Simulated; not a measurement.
## Electronic structure of AlH3O2···PH3 in real space

```yaml
atoms:
  - { symbol: Al, position_ang: [0.1109, -0.4051, 0.1888] }
  - { symbol: H, position_ang: [-0.3586, -0.8474, 1.6316] }
  - { symbol: O, position_ang: [1.7828, -0.4051, -0.1636] }
  - { symbol: H, position_ang: [2.0751, -0.2121, -1.0597] }
  - { symbol: O, position_ang: [-0.9726, -0.0563, -1.0916] }
  - { symbol: H, position_ang: [-1.9218, -0.1069, -0.9447] }
  - { symbol: P, position_ang: [0.2724, 2.8982, 1.2536] }
  - { symbol: H, position_ang: [1.3549, 2.0569, 0.8759] }
  - { symbol: H, position_ang: [-0.6088, 2.3753, 0.2652] }
  - { symbol: H, position_ang: [-0.1792, 2.0133, 2.2713] }
```

Theory: RKS PBE0-D4/6-31G* in the program.

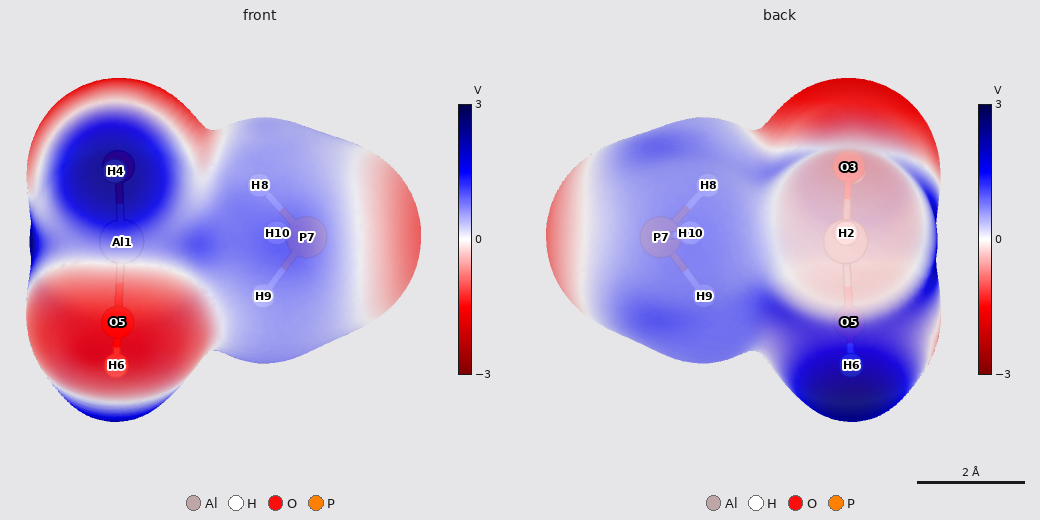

Figure 1. The electrostatic potential painted on the density surface at 0.002 e/bohr³, seen from the front and from behind; the colour scale runs from red (negative) to blue (positive).

Which sites attract a positive test charge, and which a negative one?

Answer. A positive charge is drawn to the negative regions and a negative charge to the positive ones. The most negative region (about −1.7 V) lies over O3, the most positive (about +2.6 V) over Al1 and H6. O3 is a likely acceptor of a hydrogen bond.

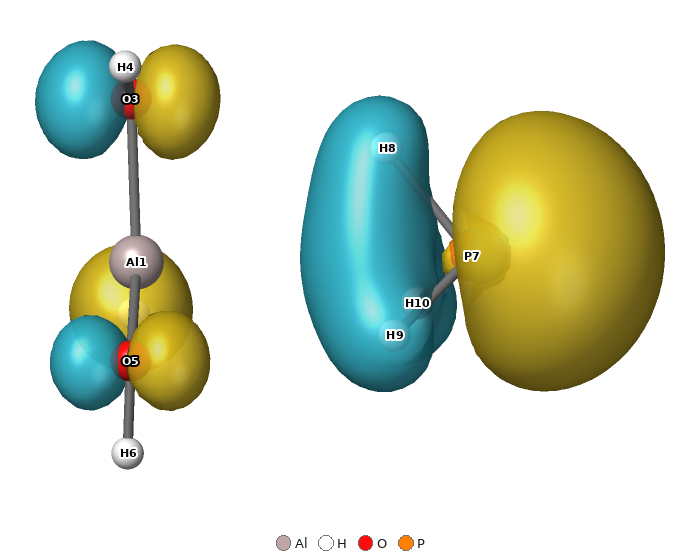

Figure 2. The HOMO at ±0.1 Å⁻³ᐟ² (yellow and cyan are the two phases), seen at a tilt.

What is the character of this orbital?

Answer. By Hirshfeld shares it lies mainly on P7 (about 70 %); largely a lone pair of P7. Its energy is −7.92 eV.

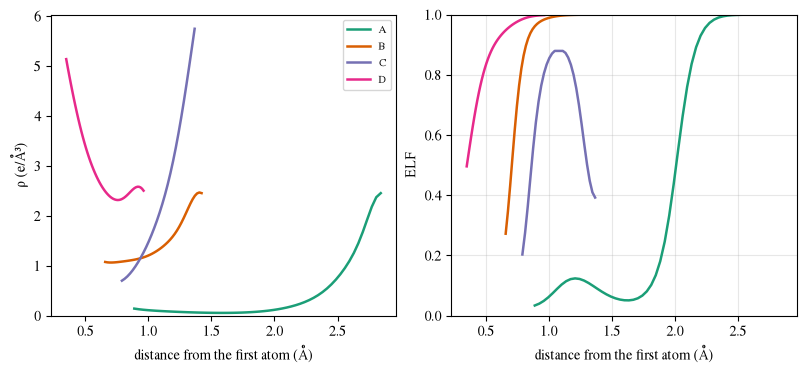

Figure 3. Electron density and electron localisation function along straight lines between neighbouring atoms. The curves leave out the atomic cores.

Which curve belongs to which contact (Al–H, Al–O, O–H and P–H)? The first atom named is at distance zero.

Answer. Curve A: Al1···H8 (2.84 Å): the density falls to about 0.05 e/Å³ on the way; the ELF climbs to about 1 towards the hydrogen. Curve B: P–H (1.42 Å): ρ at the midpoint is about 1.1 e/Å³; the ELF climbs to about 1 towards the hydrogen. Curve C: Al–O (1.71 Å): the density is about 0.84 e/Å³ at the midpoint; the ELF peaks at about 0.90 in the valence shell of O, 0.7 Å from its nucleus, and is about 0.45 at the midpoint. Curve D: O–H (0.96 Å): ρ at the midpoint is about 3.6 e/Å³; the ELF climbs to about 1 towards the hydrogen: an ordinary covalent bond to hydrogen.

Time and hardware: the PBE0-D4/6-31G* relaxation behind this (10 atoms in its input) took 69 s on one thread of Arm Neoverse V1, with a peak memory of 0.16 GiB. Launch command: `dft run input.yaml --threads 1 --pin off --max-ram 2048MiB --backend cpu --events-out ev --progress --plain --runs-dir out`. The host was shared with other jobs. The program was a development build.
